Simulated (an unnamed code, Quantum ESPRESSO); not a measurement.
# 1T-PtSSe, 1 layer: the dipole at a withheld member of a series

**Set-up.** Quantum ESPRESSO 7.5, PBE, GBRV ultrasoft. Cell and atoms are relaxed without a field with a D3(BJ) correction and then held. Sawtooth field with dipole correction, 17 Å of vacuum in the starting cell, Fermi-Dirac smearing of 0.002 Ry; bands along a path at each field. The series steps the field along the normal.

```tsv
field along the normal	dipole (e Å)
0 V/Å	−0.0462
0.05 V/Å	−0.0314
0.1 V/Å	−0.0167
0.2 V/Å	0.0129
0.3 V/Å	0.0425
```

One more run was made and is withheld. What is the dipole at 0.4 V/Å?

**Fit.** The rows at 0.2 V/Å and 0.3 V/Å give a slope of (0.0425 − (0.0129))/(0.3 − (0.2)) = 0.296, so a straight line gives 0.0721 e Å. A parabola through these and the row at 0.1 V/Å gives 0.0721 e Å.

**Check.** 0.0722 e Å. The line misses by −0.0001 and the parabola by −0.0001 e Å. Both misses are under 5 % of the step from the nearer row.

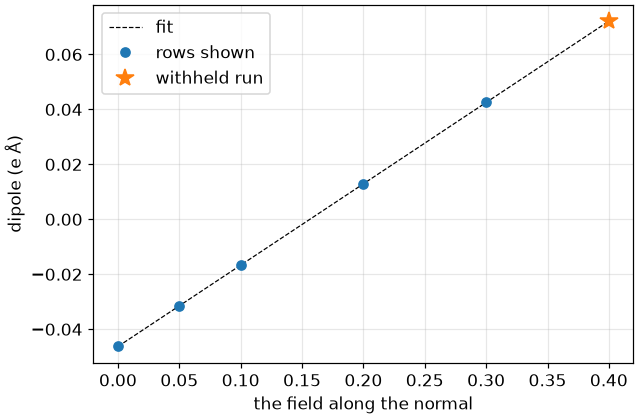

The rows shown, the fit and the withheld run.

**Limits.** Ions are held; semilocal gaps are too small; in strong fields empty levels can belong to the vacuum; one stacking. Members without a usable value, or on the other side of zero field or charge, are not listed.

Wall times in the study that this comes from, which may hold more runs than are used here (PBE, PtSeS, 3 atoms), all on 4 MPI ranks of Arm Neoverse N1, shared host:

| program | run | k-mesh | cutoff | runs | wall time |
| --- | --- | --- | --- | --- | --- |
| Quantum ESPRESSO's pw.x | SCF | 12×12×1 | 40 Ry | 11 | 92 s to 2 min each |
| Quantum ESPRESSO's pp.x | post-processing | – | – | 11 | 1.5 to 1.6 s each |
| Quantum ESPRESSO's pw.x | bands at fixed density | – | 40 Ry | 11 | 44 to 48 s each |

Each time is that of one step. Some steps read the files of earlier runs, which need not all be listed here.

[Logs are printed without paths, hosts, clocks, repeated set-up lines and the standing remarks that a program may print on its own settings, such as how far it seeks lower states.]
